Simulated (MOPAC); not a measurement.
# PM6-D3H4 run of SiHSF3 (SMILES F[Si](F)(F)S)

What is the adiabatic ionisation energy of SiHSF3 at PM6-D3H4? 

The calculation is run with MOPAC 23.2.5.

6 further runs of the same task are left out: 6 set aside as unsound or not needed.

### 1 Starting point

SiHSF3 has 6 atoms, charge 0, and is taken as a singlet. SMILES: `F[Si](F)(F)S`. All atoms were displaced at random from a relaxed shape. The run starts from this shape.

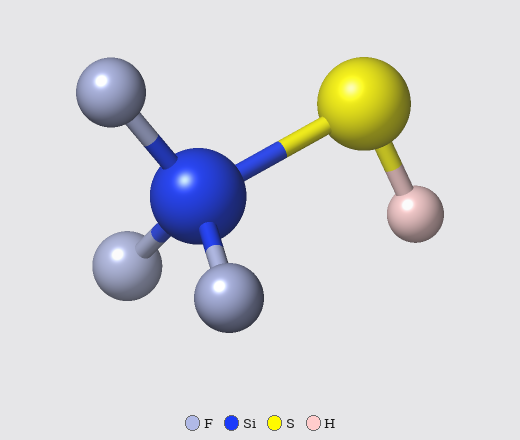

Viewed from a chosen angle; fluorine light blue, silicon blue, sulfur yellow, hydrogen pink.

### 2 A structure relaxation at PM6-D3H4

File mol.mop:

```
PM6-D3H4 MULLIK EF DISP GNORM=0.02 GRADIENTS CYCLES=300 AUX(PRECISION=6) T=10M THREADS=1
PM6-D3H4 optimise

F      0.466723 +1    -0.998798 +1     1.583769 +1
Si     0.273087 +1    -0.395626 +1     0.169998 +1
F     -0.328380 +1    -1.471911 +1    -0.783418 +1
F      1.658243 +1     0.012009 +1    -0.419954 +1
S     -1.002862 +1     1.272585 +1     0.384075 +1
H     -0.982876 +1     1.534950 +1    -0.950918 +1
```

Command:

```console
$ mopac mol.mop
```

mol.out:

```text
MOPAC v23.2.5
PM6-D3H4 CALCULATION RESULTS
[...]
 *  GNORM      - EXIT WHEN GRADIENT NORM DROPS BELOW 0.020
[...]
           Empirical Formula: H F3 Si S  =     6 atoms
      MOLECULAR POINT GROUP   :   Cs
[...]
 CYCLE:     1 TIME:   0.008 TIME LEFT: 10.00M  GRAD.:    35.953 HEAT: -300.1106
[...]
 CYCLE:    23 TIME:   0.000 TIME LEFT: 10.00M  GRAD.:     0.019 HEAT: -301.2571
[...]
     SCF FIELD WAS ACHIEVED
[...]
                              SUM =       -301.25714 KCAL/MOL = FINAL HEAT OF FORMATION
          TOTAL ENERGY            =      -1681.24251 EV
          ELECTRONIC ENERGY       =      -3779.48322 EV
          CORE-CORE REPULSION     =       2098.24071 EV
          COSMO AREA              =        112.74 SQUARE ANGSTROMS
          COSMO VOLUME            =        101.90 CUBIC ANGSTROMS
          GRADIENT NORM           =          0.01899          =       0.00775 PER ATOM
          IONIZATION POTENTIAL    =          9.866720 EV
          HOMO LUMO ENERGIES (EV) =         -9.867 -0.378
          NO. OF FILLED LEVELS    =         16
          MOLECULAR WEIGHT        =        118.1486         POINT GROUP:  Cs
[...]
                             CARTESIAN COORDINATES
   1    F        0.453855885    -0.983032884     1.595649812
   2   Si        0.271694858    -0.392239437     0.173367210
   3    F       -0.342546982    -1.453100271    -0.783207657
   4    F        1.644958288     0.028855771    -0.422288882
   5    S       -0.967647964     1.221697154     0.371555692
   6    H       -0.999083463     1.580820153    -0.940453193
           Empirical Formula: H F3 Si S  =     6 atoms
      MOLECULAR POINT GROUP   :   Cs
[...]
              NET ATOMIC CHARGES AND DIPOLE CONTRIBUTIONS
  ATOM NO.   TYPE          CHARGE      No. of ELECS.   s-Pop       p-Pop       d-Pop
    1          F          -0.242880        7.2429     1.92644     5.31644
    2         Si           0.812515        3.1875     0.84945     0.88274     1.45530
    3          F          -0.248105        7.2481     1.92760     5.32051
    4          F          -0.248146        7.2481     1.92761     5.32053
    5          S          -0.274808        6.2748     1.89654     4.26228     0.11599
    6          H           0.201423        0.7986     0.79858
 DIPOLE           X         Y         Z       TOTAL
 POINT-CHG.    -0.711     1.230    -1.149     1.827
 HYBRID         0.097    -0.205     0.308     0.382
 SUM           -0.614     1.026    -0.841     1.461
[...]
 * JOB ENDED NORMALLY *
[...]
```

Run time: 0.12 s. Hardware: 1 thread of Arm Neoverse V2, shared host.

Step by step:

```tsv
step	energy from the first frame kept (eV)	largest force (eV/Å)
0	0.0000	1.2676
1	-0.0258	1.0671
2	-0.0392	0.5877
3	-0.0440	0.2033
4	-0.0470	0.1578
5	-0.0487	0.1237
6	-0.0490	0.0720
7	-0.0492	0.0411
8	-0.0493	0.0280
9	-0.0495	0.0170
10	-0.0496	0.0133
11	-0.0496	0.0151
12	-0.0496	0.0165
13	-0.0497	0.0158
14	-0.0497	0.0062
15	-0.0497	0.0047
16	-0.0497	0.0045
17	-0.0497	0.0020
18	-0.0497	0.0017
19	-0.0497	0.0009
20	-0.0497	0.0008
21	-0.0497	0.0008
22	-0.0497	0.0005
```

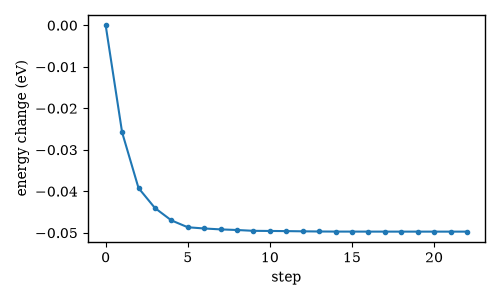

Energy along the run.

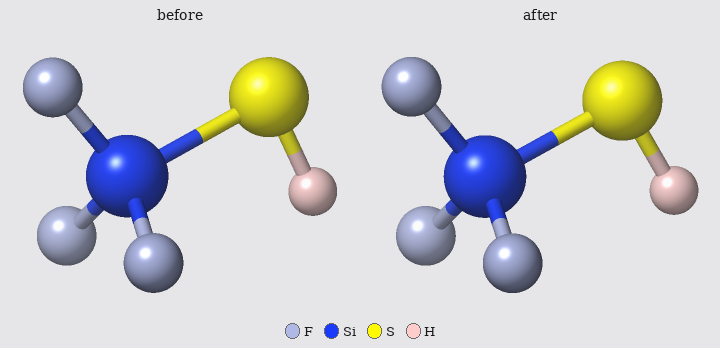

Before and after, at one scale.

After the run. Bond lengths: F1–Si2 1.551 Å, Si2–F3 1.555 Å, Si2–F4 1.555 Å, Si2–S5 2.045 Å, S5–H6 1.361 Å. Angles: F1–Si2–F3 110.5°, F1–Si2–F4 110.5°, F1–Si2–S5 106.4°, F3–Si2–F4 107.3°, F3–Si2–S5 111.0°, F4–Si2–S5 111.0°, Si2–S5–H6 97.4°.

### 3 The doublet cation: a geometry optimisation at PM6-D3H4

File input.mop:

```
PM6-D3H4 DISP CHARGE=1 CYCLES=300 GNORM=0.05 AUX(PRECISION=9) THREADS=1
F3HSSi optimise

F      0.453856 +1    -0.983033 +1     1.595650 +1
Si     0.271695 +1    -0.392239 +1     0.173367 +1
F     -0.342547 +1    -1.453100 +1    -0.783208 +1
F      1.644958 +1     0.028856 +1    -0.422289 +1
S     -0.967648 +1     1.221697 +1     0.371556 +1
H     -0.999083 +1     1.580820 +1    -0.940453 +1
```

Command:

```console
$ mopac input.mop
```

input.out:

```text
MOPAC v23.2.5
PM6-D3H4 CALCULATION RESULTS
[...]
 *  GNORM      - EXIT WHEN GRADIENT NORM DROPS BELOW 0.050
[...]
           Empirical Formula: H F3 Si S  =     6 atoms
      MOLECULAR POINT GROUP   :   Cs
[...]
 CYCLE:     1 TIME:   0.016 TIME LEFT:  2.00D  GRAD.:    91.287 HEAT: -81.64183
[...]
 CYCLE:    24 TIME:   0.000 TIME LEFT:  2.00D  GRAD.:     0.046 HEAT: -86.33894
[...]
     SCF FIELD WAS ACHIEVED
[...]
                              SUM =        -86.33894 KCAL/MOL = FINAL HEAT OF FORMATION
          TOTAL ENERGY            =      -1671.92298 EV
          ELECTRONIC ENERGY       =      -3762.82502 EV
          CORE-CORE REPULSION     =       2090.90204 EV
          COSMO AREA              =        113.65 SQUARE ANGSTROMS
          COSMO VOLUME            =        103.12 CUBIC ANGSTROMS
          GRADIENT NORM           =          0.04587          =       0.01873 PER ATOM
          IONIZATION POTENTIAL    =         16.072594 EV
          ALPHA SOMO LUMO (EV)    =        -16.804 -6.527
          BETA  SOMO LUMO (EV)    =        -16.073 -8.747
          NO. OF ALPHA ELECTRONS  =         16
          NO. OF BETA  ELECTRONS  =         15
          MOLECULAR WEIGHT        =        118.1486         POINT GROUP:  Cs
[...]
                             CARTESIAN COORDINATES
   1    F        0.436470960    -0.962172104     1.616870595
   2   Si        0.343271844    -0.485635626     0.161838783
   3    F       -0.407870050    -1.433879496    -0.779687233
   4    F        1.642340238     0.093804473    -0.409639702
   5    S       -0.962525666     1.213190063     0.349745048
   6    H       -1.035359216     1.665819648    -0.918921480
           Empirical Formula: H F3 Si S  =     6 atoms
      MOLECULAR POINT GROUP   :   Cs
[...]
              NET ATOMIC CHARGES AND DIPOLE CONTRIBUTIONS
  ATOM NO.   TYPE          CHARGE      No. of ELECS.   s-Pop       p-Pop       d-Pop
    1          F          -0.224207        7.2242     1.92460     5.29961
    2         Si           1.048798        2.9512     0.76505     0.79880     1.38735
    3          F          -0.225680        7.2257     1.92447     5.30121
    4          F          -0.225778        7.2258     1.92448     5.30130
    5          S           0.434508        5.5655     1.87619     3.52103     0.16827
    6          H           0.192359        0.8076     0.80764
 DIPOLE           X         Y         Z       TOTAL
 POINT-CHG.    -3.431     4.797    -0.689     5.937
 HYBRID         0.123    -0.233     0.242     0.358
 SUM           -3.307     4.563    -0.446     5.654
[...]
                    (S**2)  =    0.760065
[...]
 * JOB ENDED NORMALLY *
[...]
```

Wall time 0.14 s (1 thread of Arm Neoverse V2, shared host).

Steps, from the record of the run:

```tsv
step	energy from the first frame kept (eV)	largest force (eV/Å)
0	0.0000	3.3688
1	-0.0253	2.1107
2	-0.1541	0.9298
3	-0.1631	1.1023
4	-0.1811	0.5397
5	-0.1884	0.2808
6	-0.1948	0.1987
7	-0.2008	0.0996
8	-0.2027	0.0698
9	-0.2030	0.0483
10	-0.2033	0.0295
11	-0.2034	0.0206
12	-0.2034	0.0155
13	-0.2035	0.0160
14	-0.2036	0.0357
15	-0.2036	0.0219
16	-0.2037	0.0120
17	-0.2037	0.0031
18	-0.2037	0.0025
19	-0.2037	0.0021
20	-0.2037	0.0019
21	-0.2037	0.0014
22	-0.2037	0.0020
23	-0.2037	0.0009
```

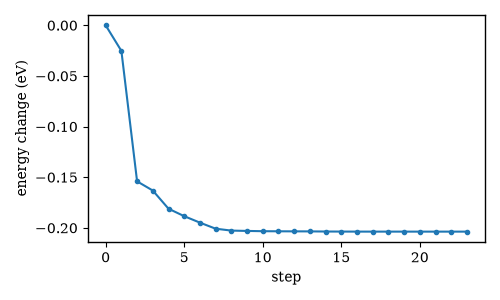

Energy along the run.

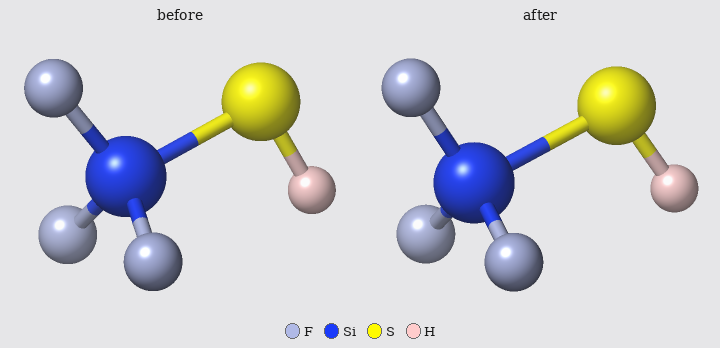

Before and after, at one scale.

After the run. Bond lengths: F1–Si2 1.534 Å, Si2–F3 1.533 Å, Si2–F4 1.533 Å, Si2–S5 2.151 Å, S5–H6 1.349 Å. Angles: F1–Si2–F3 114.8°, F1–Si2–F4 114.8°, F1–Si2–S5 101.5°, F3–Si2–F4 114.8°, F3–Si2–S5 104.2°, F4–Si2–S5 104.4°, Si2–S5–H6 102.5°.

### 4 Outcome

At PM6-D3H4:

```
                                                               quantity            value
                               run 1, PM6-D3H4: total energy at the end     -61.78452 Eh
                                         run 1, PM6-D3H4: dipole moment           1.46 D
                                           run 1, PM6-D3H4: HOMO energy         -9.87 eV
                                           run 1, PM6-D3H4: LUMO energy         -0.38 eV
                                         run 1, PM6-D3H4: HOMO–LUMO gap          9.49 eV
                                     run 1, PM6-D3H4: dispersion energy     -0.83 kJ/mol
                                     run 1, PM6-D3H4: heat of formation  -301.3 kcal/mol
                                doublet cation: total energy at the end     -61.44204 Eh
                             doublet cation: HOMO energy (over α and β)        -16.07 eV
                             doublet cation: LUMO energy (over α and β)         -8.75 eV
                                      doublet cation: dispersion energy     -0.81 kJ/mol
                                      doublet cation: heat of formation   -86.3 kcal/mol
                                                   doublet cation: ⟨S²⟩            0.760
adiabatic ionisation energy (to the doublet cation, no zero-point term)         9.320 eV
```

**Reading.** The adiabatic ionisation energy (to the doublet cation, no zero-point term) is 9.32 eV (215 kcal/mol). The optimisation (run 1, PM6-D3H4) took 22 steps and changed the energy by -0.050 eV. Mulliken charges (run 1, PM6-D3H4) run from -0.57 on S5 to +1.21 on Si2. The optimisation (doublet cation) took 23 steps and changed the energy by -0.204 eV.
